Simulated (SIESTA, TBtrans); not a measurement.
# Green-function transport: 1,7-heptanedithiolate between adatoms on two Au(111) faces, 3 x 3 cell, part 2 of 2

A study of how the conductance of 1,7-heptanedithiolate between adatoms on two Au(111) faces, 3 x 3 cell changes with the level of theory. The current runs along the third cell vector; the first and last atoms are layers of the leads.

SIESTA 5.4.2 and TBtrans 5.4.2; PBE, numerical atomic orbitals (DZP), PseudoDojo norm-conserving files converted to PSML; other levels are named step by step (the session's first sound run).

So far. Step 2 (The electrode): SIESTA lists orbital radii in bohr. The longest on the lead's atoms, 6.13 bohr, is 3.24 Å, so two such orbitals overlap up to 6.49 Å; the nearest atoms of layers two apart are 9.78 Å apart. The projectors of the pseudopotentials let the Hamiltonian reach a little farther than the overlap. Step 3 (The junction at zero bias, case PBE, DZP): This run is periodic; the leads' self-energies come in only at the next step.

## 4. Transmission at zero bias, case PBE, DZP

This step: PBE, numerical atomic orbitals (DZP), PseudoDojo norm-conserving files converted to PSML; Hamiltonian of the periodic cell between leads' self-energies (TBtrans 5.4.2).

T(E) comes from the Green function of the saved Hamiltonian with both leads attached, energy by energy.

File TBT.fdf:

```
TS.Voltage 0 eV
TBT.HS DEV.TSHS
%block TBT.k
  4 0 0 0.0
  0 4 0 0.0
  0 0 1 0.0
%endblock TBT.k
%block TBT.Contour.line
  from -1.02 eV to 1.02 eV
  delta 0.04 eV
  method mid-rule
%endblock TBT.Contour.line
TBT.T.Bulk true
TBT.DOS.Gf true
TBT.T.Eig 3
TBT.Elecs.Eta 0.0001 eV
%include DEV.fdf
```

Command:

```
OMP_NUM_THREADS=1 mpirun -n 4 tbtrans TBT.fdf > dzp.tbt0.out
```

The log of the run:

```text
[set-up: chosen lines alone; mixer, timer, moment and ruler lines and repeats of a warning are left out throughout]
                           *  WELCOME TO TBtrans  *
reinit: Reading from file TBT.fdf
reinit: System Label: DEV
tbt: Number of transport k-points = 10
tbt: Electronic temperature (reference)             =  300.0000 K
tbt: No applied bias
tbt:           >> Electrodes <<
tbt: >> Left
tbt:   Chemical shift                               =    0.000000 eV
tbt:   Electronic temperature                       =  300.000000 K
tbt:   Electrode self-energy imaginary Eta          =  0.1000E-03 eV
tbt: >> Right
tbt:   Chemical shift                               =    0.000000 eV
tbt:   Electronic temperature                       =  300.000000 K
tbt:   Electrode self-energy imaginary Eta          =  0.1000E-03 eV
ts:              >> TBtrans contour <<
 Left principal cell is perfect!
 Right principal cell is perfect!
Region (43): [A]-device
  [ 28 -- 70 ]
  [ 1 -- 27 ]
  [ 28 -- 35 ]
  [ 71 -- 97 ]
  [ 53 -- 70 ]
Region (5): [TRI] device region
tbt: [memory] sum of electrode and sparse: 52.778 MB
tbt: Estimated file size of DEV.TBT.nc: 3.125 MB
[...]
Currents (ensure entire Fermi function window):
Left -> Right, V [V] / I [A]:  0.00000     V /  0.00000     A
Left -> Right, V [V] / P [W]:  0.00000     V /  0.00000     W
```

Wall time 32 min (4 MPI ranks of Arm Neoverse V1, shared host); peak memory 0.65 GiB.

This step gave:

```
transmission at the Fermi level : 0.005784
open channels of the lead       : 7.685
conductance                     : 0.006523 G₀
thermopower                     : 79.39 μV/K
```

One spin. Table of transmission by energy, zero at the Fermi level:

| energy (eV) | transmission |
| --- | --- |
| -1.000 | 0.00521 |
| -0.880 | 0.00441 |
| -0.760 | 0.00440 |
| -0.640 | 0.00731 |
| -0.520 | 0.0257 |
| -0.400 | 0.223 |
| -0.320 | 0.379 |
| -0.280 | 0.245 |
| -0.160 | 0.0343 |
| -0.040 | 0.00850 |
| 0.000 | 0.00578 |
| 0.040 | 0.00396 |
| 0.160 | 0.00147 |
| 0.280 | 6.5e-4 |
| 0.400 | 0.00109 |
| 0.520 | 5.1e-4 |
| 0.640 | 2.5e-4 |
| 0.760 | 1.7e-4 |
| 0.880 | 1.2e-4 |
| 1.000 | 1.0e-4 |

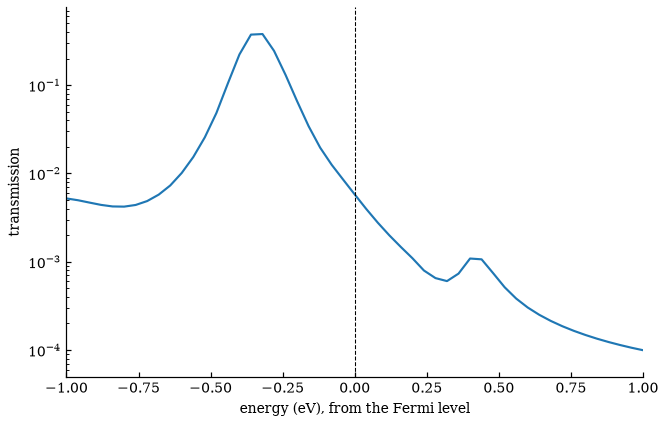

Transmission against energy.

At the mean Fermi level; k in fractions of b1, b2. Transmission by k:

```
   k1         k2  weight         t
-0.25  -2.69e-17   0.125  0.005225
    0          0  0.0625   0.02148
  0.5   5.37e-17  0.0625  0.003259
-0.25       0.25   0.125  0.003565
    0       0.25   0.125  0.005211
 0.25       0.25   0.125  0.005676
  0.5       0.25   0.125  0.004946
-0.25        0.5   0.125  0.004957
    0        0.5  0.0625  0.003237
  0.5        0.5  0.0625  0.005412
```

One spin. The open channels of the lead by energy, zero at the Fermi level:

```
energy (eV)  open channels of the lead
     -1.000                       5.69
     -0.800                       5.69
     -0.600                       5.81
     -0.400                       6.56
     -0.200                       7.68
      0.000                       7.68
      0.200                       7.68
      0.400                       7.31
      0.600                       7.31
      0.800                       7.31
      1.000                       7.31
```

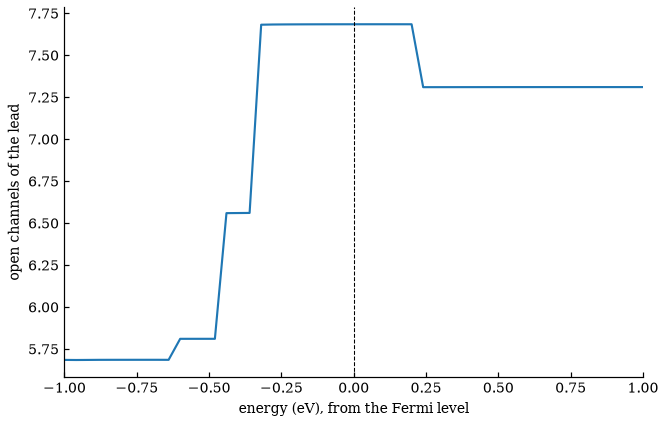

Open channels of the lead against energy.

Table of eigenchannel transmission, channel 1 by energy, zero at the Fermi level:

```
energy (eV)  eigenchannel transmission, channel 1
     -1.000                               0.00521
     -0.920                               0.00468
     -0.800                               0.00421
     -0.720                               0.00487
     -0.600                                0.0102
     -0.520                                0.0257
     -0.400                                 0.223
     -0.320                                 0.379
     -0.200                                0.0659
     -0.120                                0.0196
      0.000                               0.00578
      0.120                               0.00199
      0.200                               0.00110
      0.320                                6.0e-4
      0.400                               0.00109
      0.480                                7.4e-4
      0.600                                3.0e-4
      0.720                                1.9e-4
      0.800                                1.5e-4
      0.880                                1.2e-4
      1.000                                1.0e-4
```

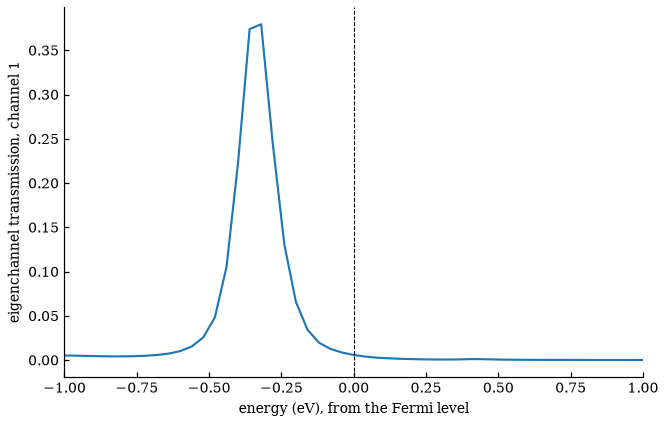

Eigenchannel transmission, channel 1, plotted against energy.

The conductance is 0.00652 G0. That is a thermal mean; T at the Fermi level itself gives 0.00578 G0. At the Fermi level one eigenchannel carries it, with T = 0.0058 (means over the transverse mesh). The thermopower is positive, since T(E) falls through the Fermi level. By hand: With G0 = 2e²/h = 77.48 µS, G = 0.00652 × 77.48 µS = 0.505 µS, a resistance of 1.98 MΩ a cell. Mott's formula S = −(π²k²T/3e) d ln T/dE has the factor 7.33 µV/K × eV at 300 K; T(−0.05 eV) = 0.009512 and T(+0.05 eV) = 0.003663 give a slope of -9.54 per eV and S ≈ 69.9 µV/K, against 79.4 from the full integral.

## 5. The junction at zero bias, case basis SZP

This step: PBE, numerical atomic orbitals (SZP), PseudoDojo norm-conserving files converted to PSML; periodic run of the junction (SIESTA 5.4.2).

Changed here: basis SZP. A smaller basis is cheaper as a rule and a larger one more complete; the conductance shows what that is worth. The electrode was run again at this level first.

File DEV.fdf:

```
SystemLabel DEV
NumberOfAtoms 97
NumberOfSpecies 4
%block ChemicalSpeciesLabel
  1 79 Au
  2 16 S
  3 1 H
  4 6 C
%endblock ChemicalSpeciesLabel
LatticeConstant 1.0 Ang
%block LatticeVectors
  8.845906 0.000000 0.000000
  4.422953 7.660779 0.000000
  0.000000 0.000000 34.406911
%endblock LatticeVectors
AtomicCoordinatesFormat Ang
%block AtomicCoordinatesAndAtomicSpecies
  0.000000 0.000000 1.203775 1
  1.474318 2.553593 1.203775 1
  2.948635 5.107186 1.203775 1
  2.948635 0.000000 1.203775 1
  4.422953 2.553593 1.203775 1
  5.897271 5.107186 1.203775 1
  5.897271 0.000000 1.203775 1
  7.371588 2.553593 1.203775 1
  8.845906 5.107186 1.203775 1
  1.474318 0.851198 3.611326 1
  2.948635 3.404791 3.611326 1
  4.422953 5.958384 3.611326 1
  4.422953 0.851198 3.611326 1
  5.897271 3.404791 3.611326 1
  7.371588 5.958384 3.611326 1
  7.371588 0.851198 3.611326 1
  8.845906 3.404791 3.611326 1
  10.320223 5.958384 3.611326 1
  2.948635 1.702395 6.018877 1
  4.422953 4.255988 6.018877 1
  5.897271 6.809581 6.018877 1
  5.897271 1.702395 6.018877 1
  7.371588 4.255988 6.018877 1
  8.845906 6.809581 6.018877 1
  8.845906 1.702395 6.018877 1
  10.320223 4.255988 6.018877 1
  11.794541 6.809581 6.018877 1
  4.422953 2.553593 8.185672 1
  3.614400 0.980635 9.733060 2
  5.553492 0.172668 10.890907 3
[... 61 atom lines left out ...]
  5.897271 1.702395 33.203136 1
  7.371588 4.255988 33.203136 1
  8.845906 6.809581 33.203136 1
  8.845906 1.702395 33.203136 1
  10.320223 4.255988 33.203136 1
  11.794541 6.809581 33.203136 1
%endblock AtomicCoordinatesAndAtomicSpecies
XC.Functional GGA
XC.Authors PBE
PAO.BasisSize SZP
PAO.EnergyShift 0.01 Ry
PAO.SplitNorm 0.15
Mesh.Cutoff 300 Ry
ElectronicTemperature 300 K
Spin non-polarized
MaxSCFIterations 200
SCF.MustConverge true
SCF.DM.Tolerance 0.0001
SCF.H.Tolerance 0.001 eV
SCF.Mixer.Method Pulay
SCF.Mixer.Weight 0.05
SCF.Mixer.History 10
WriteMullikenPop 1
%block kgrid.MonkhorstPack
  4 0 0 0.0
  0 4 0 0.0
  0 0 2 0.0
%endblock kgrid.MonkhorstPack
%block TS.Elecs
  Left
  Right
%endblock TS.Elecs
%block TS.Elec.Left
  HS ELEC.TSHS
  chemical-potential Left
  semi-inf-direction -A3
  electrode-position 1
  bulk false
  Eta 0.0001 eV
  Out-of-core true
  tbt.Out-of-core false
%endblock TS.Elec.Left
%block TS.Elec.Right
  HS ELEC.TSHS
  chemical-potential Right
  semi-inf-direction +A3
  electrode-position end -1
  bulk false
  Eta 0.0001 eV
  Out-of-core true
  tbt.Out-of-core false
%endblock TS.Elec.Right
%block TS.ChemPots
  Left
  Right
%endblock TS.ChemPots
%block TS.ChemPot.Left
  mu V/2
  contour.eq
    begin
      C-Left
      T-Left
    end
%endblock TS.ChemPot.Left
%block TS.Contour.C-Left
  part circle
  from -130.0 eV + V/2 to -10 kT + V/2
  points 40
  method g-legendre
%endblock TS.Contour.C-Left
%block TS.Contour.T-Left
  part tail
  from prev to inf
  points 10
  method g-fermi
%endblock TS.Contour.T-Left
%block TS.ChemPot.Right
  mu -V/2
  contour.eq
    begin
      C-Right
      T-Right
    end
%endblock TS.ChemPot.Right
%block TS.Contour.C-Right
  part circle
  from -130.0 eV - V/2 to -10 kT - V/2
  points 40
  method g-legendre
%endblock TS.Contour.C-Right
%block TS.Contour.T-Right
  part tail
  from prev to inf
  points 10
  method g-fermi
%endblock TS.Contour.T-Right
TS.Elecs.Neglect.Principal true
TS.Contours.Eq.Pole 2.5 eV
%block TS.Contours.nEq
  neq
%endblock TS.Contours.nEq
%block TS.Contour.nEq.neq
  part line
  from -|V|/2 - 5 kT to |V|/2 + 5 kT
  delta 0.02 eV
  method mid-rule
%endblock TS.Contour.nEq.neq
SaveElectrostaticPotential true
DM.UseSaveDM true
SolutionMethod diagon
TS.HS.Save true
```

Command:

```
OMP_NUM_THREADS=1 mpirun -n 4 siesta DEV.fdf > szp.scf0.out
```

The log of the run:

```text
[...]
initatomlists: Number of atoms, orbitals, and projectors:     97  1099  2012
siesta: k-grid: Number of k-points = 23
Attempting to read DM from file... Failed...
InitMesh: MESH = 80 x 80 x 360 = 2304000
[...]
iscf     Eharris(eV)        E_KS(eV)     FreeEng(eV)     dDmax    Ef(eV) dHmax(eV)
[...]
scf:   23  -300238.458978  -300238.458988  -300238.524429  0.000472 -2.817069  0.005828
   scf:   24  -300238.458989  -300238.458989  -300238.524435  0.000168 -2.817054  0.002209
   scf:   25  -300238.458987  -300238.458988  -300238.524437  0.000052 -2.817057  0.001255
   scf:   26  -300238.458981  -300238.458985  -300238.524439  0.000057 -2.817054  0.000990
[...]
SCF Convergence by DM+H criterion
max |DM_out - DM_in|         :     0.0000566475
max |H_out - H_in|      (eV) :     0.0009898458
SCF cycle converged after 26 iterations
siesta:         Total = -300238.458985
siesta:         Fermi =      -2.817054
dhscf: Vacuum level (max, mean) =    1.861522    1.504151 eV
Job completed
```

Run time: 20 min. Hardware: 4 MPI ranks; peak memory 1.4 GiB.

This step gave:

```
free energy  : -300238.5244 eV
Fermi energy : -2.817 eV
orbitals     : 1099
```

The largest force on an atom between the electrode layers is 2.2 eV/Å, so this geometry lies well off its minimum at this level.

## 6. T(E) at 0 V, case basis SZP

This step: PBE, numerical atomic orbitals (SZP), PseudoDojo norm-conserving files converted to PSML; Hamiltonian of the periodic cell between leads' self-energies (TBtrans 5.4.2).

TBT.fdf is that of step 4.

Command:

```
OMP_NUM_THREADS=1 mpirun -n 4 tbtrans TBT.fdf > szp.tbt0.out
```

The log of the run:

```text
[set-up: chosen lines alone; mixer, timer, moment and ruler lines and repeats of a warning are left out throughout]
                           *  WELCOME TO TBtrans  *
reinit: Reading from file TBT.fdf
reinit: System Label: DEV
tbt: Number of transport k-points = 10
tbt: Electronic temperature (reference)             =  300.0000 K
tbt: No applied bias
tbt:           >> Electrodes <<
tbt: >> Left
tbt:   Chemical shift                               =    0.000000 eV
tbt:   Electronic temperature                       =  300.000000 K
[...]
tbt:   Electronic temperature                       =  300.000000 K
tbt:   Electrode self-energy imaginary Eta          =  0.1000E-03 eV
ts:              >> TBtrans contour <<
 Left principal cell is perfect!
 Right principal cell is perfect!
Region (43): [A]-device
  [ 28 -- 70 ]
  [ 1 -- 27 ]
  [ 28 -- 35 ]
  [ 71 -- 97 ]
  [ 53 -- 70 ]
Region (5): [TRI] device region
tbt: [memory] sum of electrode and sparse: 28.483 MB
tbt: Estimated file size of DEV.TBT.nc: 2.162 MB
[...]
Currents (ensure entire Fermi function window):
Left -> Right, V [V] / I [A]:  0.00000     V /  0.00000     A
Left -> Right, V [V] / P [W]:  0.00000     V /  0.00000     W
```

Elapsed: 9.7 min, on 4 MPI ranks; peak memory 0.4 GiB.

Numbers from this step:

| Quantity | Value |
| --- | --- |
| transmission at the Fermi level | 0.001965 |
| conductance | 0.002157 G₀ |
| thermopower | 70.66 μV/K |

One spin. The transmission by energy, zero at the Fermi level:

```csv
energy (eV),transmission
-1.000,0.00148
-0.920,0.00157
-0.800,0.00173
-0.720,0.00224
-0.600,0.00576
-0.520,0.0181
-0.400,0.212
-0.360,0.261
-0.320,0.169
-0.200,0.0179
-0.120,0.00575
0.000,0.00196
0.120,7.3e-4
0.200,4.2e-4
0.320,3.5e-4
0.400,5.4e-4
0.480,3.1e-4
0.600,1.5e-4
0.720,1.0e-4
0.800,8.3e-5
0.880,7.2e-5
1.000,6.2e-5
```

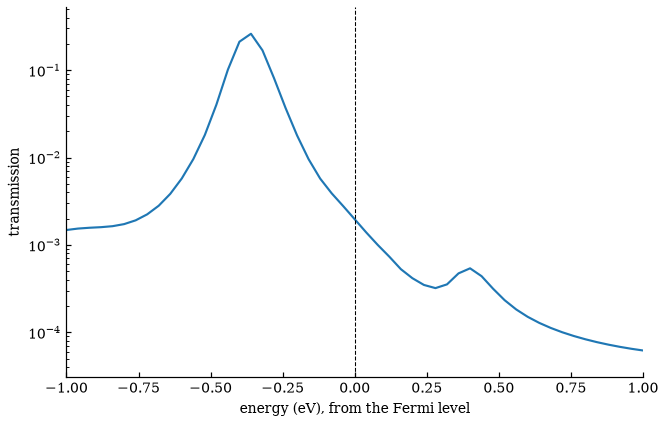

Transmission against energy.

The conductance is 0.00216 G0, 0.33 times that of the case PBE, DZP. At the Fermi level one eigenchannel carries it, with T = 0.0020 (means over the transverse mesh). The thermopower is positive, since T(E) falls through the Fermi level.

## 7. Levels compared

This step: transmission of one junction over levels of basis, functional and code, with cost (SIESTA post-processed).

The levels are set side by side. They share one geometry, unless a row names other leads, so they differ by the settings that each row names.

Times from shared hosts. Ladder, by row:

```
    level  program  T at E_F, sum over listed spins  conductance (G0)  r.m.s. of T(E) from the first row  core-minutes, all zero-bias steps
 PBE, DZP  TBtrans                         0.005784          0.006523                                  0                                349
basis SZP  TBtrans                         0.001965          0.002157                            0.04349                              121.8
```

1e-10 stands for smaller values and for energies where a level's lead has no channel. The transmission by energy, zero at the Fermi level:

| energy (eV) | PBE, DZP | basis SZP |
| --- | --- | --- |
| -1.000 | 0.00521 | 0.00148 |
| -0.800 | 0.00421 | 0.00173 |
| -0.600 | 0.0102 | 0.00576 |
| -0.400 | 0.223 | 0.212 |
| -0.360 | 0.374 | 0.261 |
| -0.320 | 0.379 | 0.169 |
| -0.200 | 0.0659 | 0.0179 |
| 0.000 | 0.00578 | 0.00196 |
| 0.200 | 0.00110 | 4.2e-4 |
| 0.400 | 0.00109 | 5.4e-4 |
| 0.600 | 3.0e-4 | 1.5e-4 |
| 0.800 | 1.5e-4 | 8.3e-5 |
| 1.000 | 1.0e-4 | 6.2e-5 |

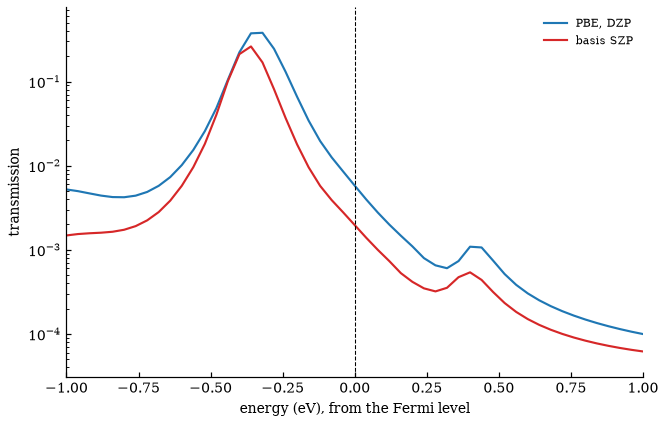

Transmission, plotted against energy.

## 8. Outcome

```json
{"conductance, PBE, DZP": "0.00652 G₀", "conductance, basis SZP": "0.00216 G₀"}
```

**Reading.** The conductance is 0.00652 G0 by PBE, DZP and spans 0.00216 (basis SZP) to 0.00652 G0 (PBE, DZP) over the 2 levels of the ladder counted here; side tests aren't counted. So the choice decides the result. Among rungs that give a conductance the cost spans 122 to 349 core-minutes on shared hosts, where costs within about 30 % count as alike and the number of cycles enters too; no other level comes within 10 % of the conductance by PBE, DZP. The geometry stands as built, unrelaxed; at zero bias the first case bears forces up to 1.3 eV/Å on atoms away from the electrode layers. Semilocal functionals misplace molecular levels, as a rule towards the Fermi level. The lower face lies in the electrode layer itself, so the junction's own Hamiltonian is kept there and the leads enter by their self-energies alone. The transverse mesh and the energy step were not refined, so the conductance is not shown to be converged. Spin-orbit coupling is left out. Of the session's 7 records, 1 is not shown: repeated electrode runs and relaxations, cycles of the same form as earlier ones, some side tests of settings, or summaries that rest on unsound runs.

[Logs are printed without paths, hosts, clocks, repeated set-up lines and the standing remarks that a program may print on its own settings, such as how far it seeks lower states.]

[Hosts, paths, dates, database ids (printed as entryN), source tags and the programs' standing remarks are cut or masked in the printed files.]

[The hand estimate by Mott's formula is printed only where it lies within 25 % of the full integral.]
